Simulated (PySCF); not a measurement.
# C2H8BF2N: the cost of one run

Computed with PySCF 2.14.0, with density-fitted response routines of our own, on a single molecule in the gas phase. Atoms count from 0, in the outputs and in this text.

### Step 1. The molecule as given

14 atoms, charge 0, multiplicity 1; geometry from: GFN2-xTB. The atoms were then displaced at random by about 0.01 Å, so the start is not that level's minimum.

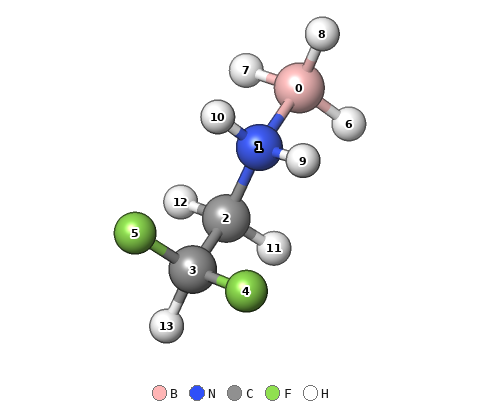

As it starts; boron pink, nitrogen blue, carbon grey, fluorine green, hydrogen white, atoms numbered.

### Step 2. Geometry optimisation at PBE0-D3(BJ)/def2-SVP

The job: settings as JSON, then the geometry in Å.

```
{"job": {"xc": "PBE0", "basis": "def2-SVP", "d3": "d3bj", "grid": 1, "shake": 0.01, "kind": "geom"}, "charge": 0, "multiplicity": 1}
B      2.035890    -0.143540    -0.107250
N      0.488490     0.424600     0.218940
C     -0.565070    -0.474690    -0.254750
C     -1.907950     0.058760     0.069480
F     -2.079600     0.234470     1.399530
F     -2.121750     1.282920    -0.492000
H      2.121570    -1.167180     0.447440
H      2.087620    -0.211000    -1.301900
H      2.743690     0.719450     0.342590
H      0.437680     0.549230     1.238990
H      0.397920     1.337680    -0.212000
H     -0.402120    -1.443950     0.238190
H     -0.470220    -0.586190    -1.335780
H     -2.773290    -0.595650    -0.259240
```

The run is started by

```
$ OMP_NUM_THREADS=1 python probes_run.py task.json out
```

One launch serves the whole session: the jobs run in the order shown.

**Question.** How long does this first job take on 1 thread of Arm Neoverse V2, shared host, and how much memory does it need?

About 45 s, with a peak of 0.52 GiB.
